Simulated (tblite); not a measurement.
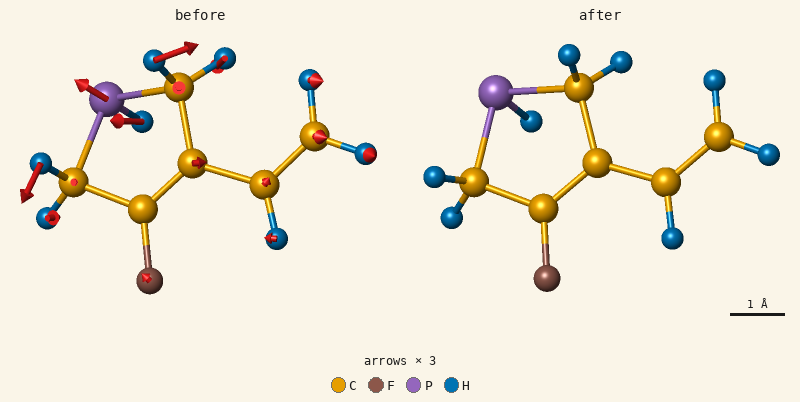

The structure of C$_{6}$H$_{8}$FP before (left) and after (right) a relaxation, at one scale. The red arrows give the displacements, magnified 3 times.

Style: ball-and-stick. Shown at a tilt.

Theory: GFN2-xTB geometry optimisation, gas phase (tblite 0.8.0). 

Q: What changed between the two?

A: After 63 geometry steps the energy has fallen by 70.0 kJ/mol. The largest moves after the best rigid fit, 0.31 Å, are those of H atoms. Largest moves by element: H 0.31 Å, P 0.27 Å, C 0.13 Å, F 0.07 Å. Some distances before and after: C–C 1.282 → 1.337 Å, C–C 1.492 → 1.447 Å, H–P 1.449 → 1.405 Å, C–F 1.378 → 1.349 Å. Among the angles between lasting bonds that change: C–P–H 107.7° → 93.6°, C–P–H 106.0° → 93.7°, H–C–H 115.4° → 107.5°. The run took 0.4 s on 1 thread of Arm Neoverse V1, with other jobs on the host.
